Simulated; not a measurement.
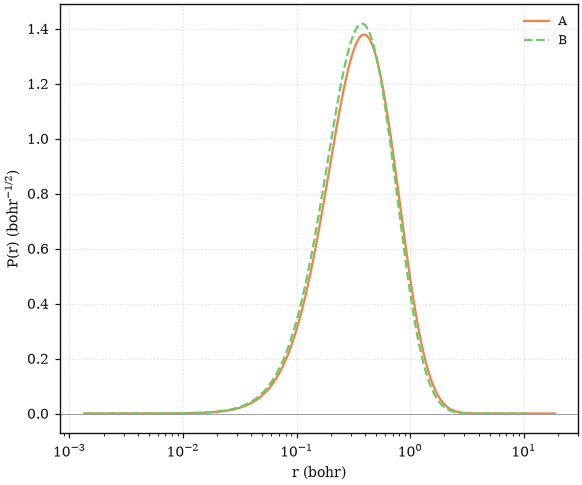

Two nuclei with the same 37 electrons, [Kr] 5s1 (high spin), were computed: Rb; Sr⁺. Computed with the in-house radial solver: scalar-relativistic Kohn-Sham, LB94 model potential, spin-polarised, spherical densities, finite nucleus.

The plot shows P(r) = r R(r) of the 3d up orbital in both runs (large components where relativistic).

> Which curve belongs to which run?

A is Rb (⟨r⟩ = 0.522 bohr, eigenvalue −114.9 eV); B is Sr⁺ (⟨r⟩ = 0.495 bohr, eigenvalue −146.6 eV). The larger nuclear charge pulls the orbital in.

Cost: of two timed runs behind this, the shorter took 6 s of wall time and the longer 10 s, on one thread (processor not recorded).
